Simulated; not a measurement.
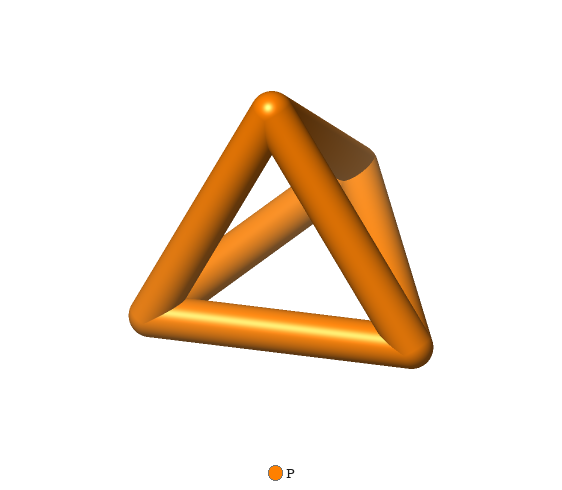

The computed structure is the end point of a PBE0-D4/def2-TZVP optimisation. No frequency run is at hand to confirm it as a minimum. Level of theory: RHF-CCSD(T), frozen core/def2-TZVPP.

Computed properties:

The species is P4 (`p12p3p1p23`).
- T1 diagnostic: 0.018

Timing: the run behind this (4 atoms in its input) took 6 s of wall time on 2 threads (processor not recorded). The program was a development build.
